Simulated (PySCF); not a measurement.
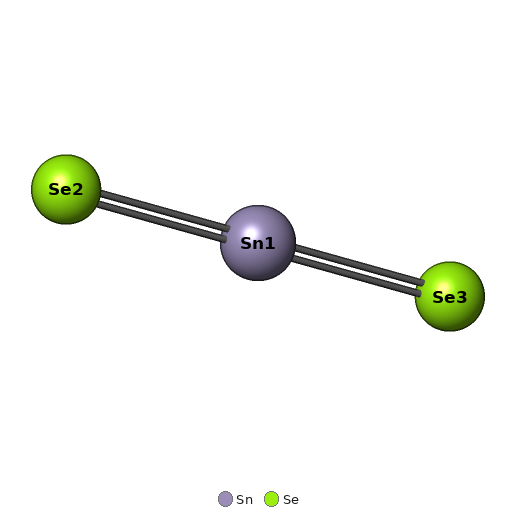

Harmonic vibrations computed with RKS-based PBE0, Sn def2-TZVP with ECP28, Se def2-TZVP; scalar-relativistic core potentials; density fitting (PySCF 2.14.0) at a stationary point of the same level.

Question: Minimum or transition state?

Answer: A minimum: no imaginary frequency, and the lowest mode lies at 73 cm⁻¹.

Question: How many vibrational modes are there, and where do they lie?

Answer: 4 modes: 73, 73, 260, 398 cm⁻¹.

The PySCF run behind this (3 atoms in its input) took 23 s of wall time on 4 threads (processor not recorded).
